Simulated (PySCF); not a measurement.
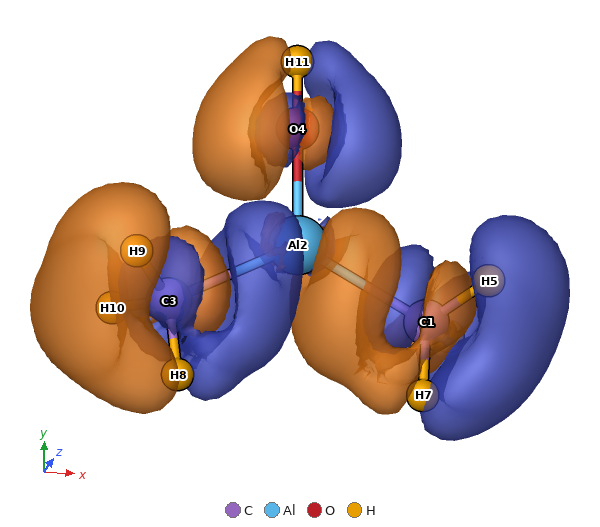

Figure 1: C$_{2}$H$_{7}$AlO, SMILES `C[Al](C)O`. Change of the electron density in a uniform field of 0.21 V/Å, surfaces at ±0.001 e/Å³ (orange: gain, blue: loss).

Method: PBE0/def2-TZVP; geometry: GFN2-xTB; program: PySCF. No frequency check shows the geometry to be a minimum. A basis without diffuse functions makes polarisabilities too small.

Geometry (Å), atoms numbered from 1:

```
C1       1.7685   -0.8798   -0.0009
Al2      0.0002    0.0524    0.0048
C3      -1.7672   -0.8820   -0.0009
O4      -0.0017    1.6999   -0.0016
H5       2.4166   -0.5078    0.7973
H6       2.3072   -0.7058   -0.9364
H7       1.6844   -1.9603    0.1235
H8      -1.6817   -1.9624    0.1235
H9      -2.4157   -0.5108    0.7973
H10     -2.3061   -0.7088   -0.9364
H11     -0.0021    2.6458   -0.0075
```

**Along which Cartesian direction does the field point?**

Along +x: electrons gather on the −x side, against the field.

**What dipole is induced, and what polarisability does it imply?**

The induced dipole is 0.63 D (along the field); α along this axis, from the fields in both directions, is 62 bohr³ (9.3 Å³).

**Which atoms gain and lose the most charge?**

Electrons gather most on H9 (Hirshfeld charge changes by −0.007 e) and leave H5 most (+0.007 e); 0.055 electrons are displaced in all.

Time and hardware: the PySCF run behind this (11 atoms in its input) needed 73 s (wall time) on one thread of Arm Neoverse N1. The host was shared, so the time is rough.
